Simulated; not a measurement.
# H$_{6}$InNOSSi (SMILES [NH2][In]([SH])[O][SiH3]): what the fields show

```xyz
11

N    -0.8546    2.1208   -0.0993
In    0.5510    0.8530   -0.7664
S     2.2539    1.1380   -2.3717
O     0.3916   -1.0196   -0.1246
Si   -0.5351   -1.7882    0.9655
H    -0.6175    3.1023   -0.0909
H    -1.2621    1.8678    0.7907
H     2.5925   -0.1608   -2.2884
H    -1.3108   -0.8190    1.8026
H     0.3065   -2.6043    1.8833
H    -1.5154   -2.6899    0.2990
```

Geometry: PBE0-D4/def2-TZVP; core potentials replace the inner electrons of In.

Computed with an electronic-structure code, RKS PBE0-D4/def2-TZVPP.

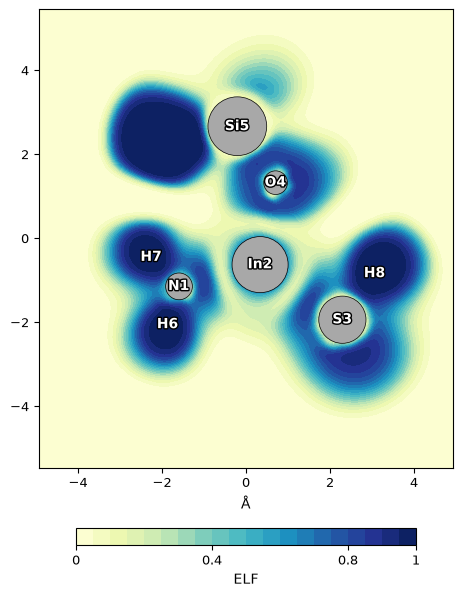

Figure 1. Electron localisation function on the plane of atoms S3, In2 and O4. Grey discs cover the atomic cores.

### What does the map show?

Atoms in the plane: N, In, S, O, Si and H. Si–O (1.62 Å): the ELF peaks at about 0.85 between the atoms, as expected for a polar covalent bond. In–O (1.99 Å): the ELF peaks at about 0.85 in the valence shell of O, 0.6 Å from its nucleus, and drops to about 0.15 between the two atoms. In–N (2.01 Å): the ELF peaks at about 0.85 in the valence shell of N, 0.6 Å from its nucleus, and drops to about 0.15 between the two atoms. In–S (2.36 Å): the ELF peaks at about 0.85 in the valence shell of S, 0.9 Å from its nucleus, and drops to about 0.20 between the two atoms. N–H (1.01 Å): the ELF climbs to about 1 towards the hydrogen, as it does in any bond to H; a covalent bond by its length. The ELF also peaks beside S3 and O4, away from the bonds: lone-pair regions.

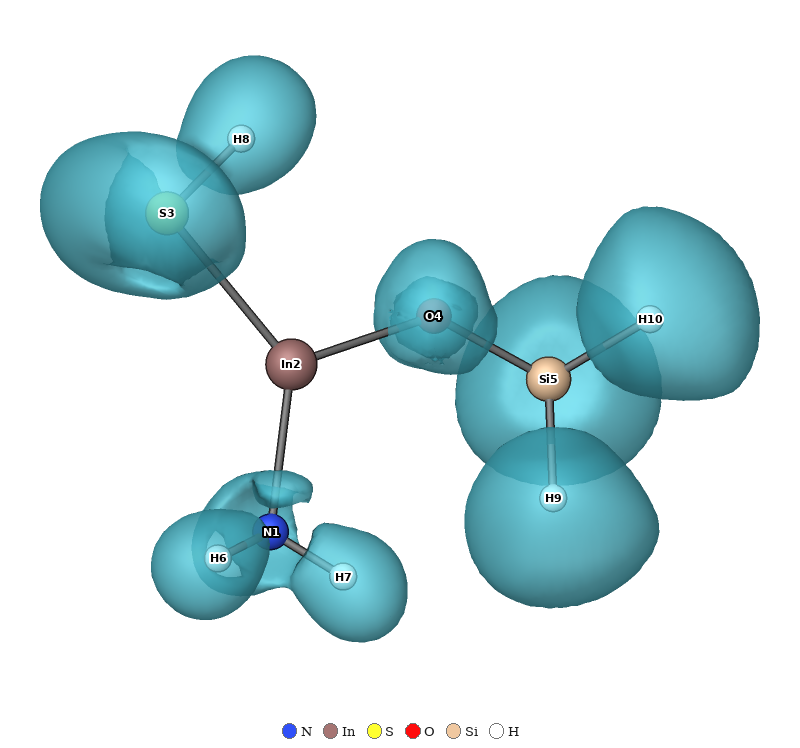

Figure 2. Isosurface of the electron localisation function at 0.8 (cyan), seen at a tilt. Only the valence region is drawn (cores and ρ < 0.01 e/Å³ removed).

### What do the ELF domains correspond to?

The ELF exceeds this value in four regions around hydrogen nuclei, one region wrapped around O (its valence shell), one region wrapped around S (its valence shell) and one joined region spread over several atoms (H, N), in which their bonds and any lone pairs are merged.

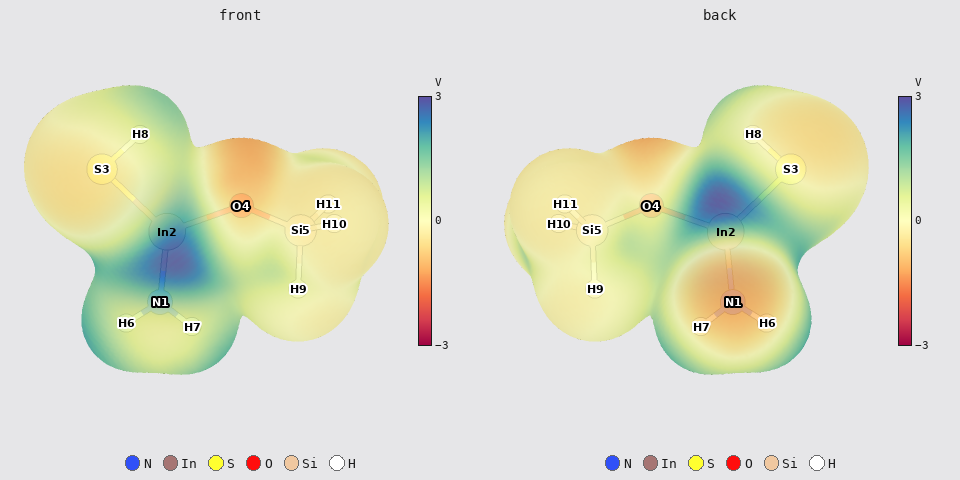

Figure 3. The electrostatic potential painted on the density surface at 0.002 e/bohr³, seen from the front and from behind; red is negative and blue positive.

### Which sites attract a positive test charge, and which a negative one?

A positive charge is drawn to the negative regions and a negative charge to the positive ones. The most negative region (about −1.2 V, or −28 kcal/mol for a unit charge) lies over N1, the most positive (about +2.8 V, or +65 kcal/mol for a unit charge) over In2. N1 is a likely acceptor of a hydrogen bond.

Timing: the PBE0-D4/def2-TZVPP single point behind this (11 atoms in its input) needed 15 s on 2 threads (processor not recorded). Command: `dft run in.yaml --threads 2 --pin off --events-out ev --progress --plain --max-ram 32768MiB --backend cpu`. The program was a development build.
